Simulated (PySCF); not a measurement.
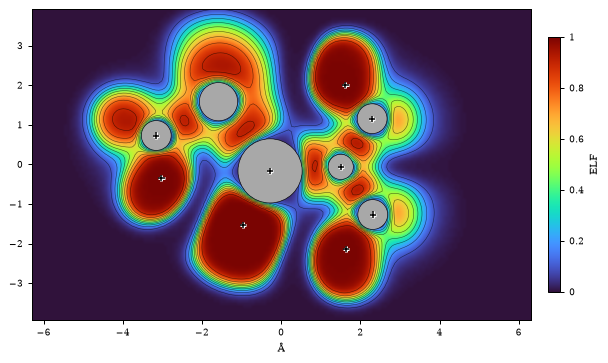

The ELF on a plane through atoms (crosses mark nuclei in the plane; grey discs cover the cores).

Computed with PySCF 2.14.0, PBE0/pcSseg-1, SCF density, gas phase, non-relativistic.

Candidates:
A. C4H12AlNS (SMILES CC[S][AlH][N](C)C)
B. C2H10B3N (SMILES BN(B)BCC)
C. C5H11AlSi (SMILES C[CH2][AlH][C]#CC[SiH3])

Which candidate gave the map?

Candidate A: C4H12AlNS on the plane of atoms N5, C6 and H14, which holds C, Al, N and H. C–N (1.45 Å): the ELF peaks at about 0.90 between the atoms, as expected for a covalent bond. Al–N (1.79 Å): the ELF peaks at about 0.90 in the valence shell of N, 0.7 Å from its nucleus, and is about 0.60 at the midpoint.

Cost: 3 timed runs behind this (PBE0/pcSseg-1 NMR shielding; inputs of 16 to 19 atoms) took 23 to 43 s of wall time each, on one thread of Arm Neoverse V1. The hosts were shared with other jobs, which can slow a run.
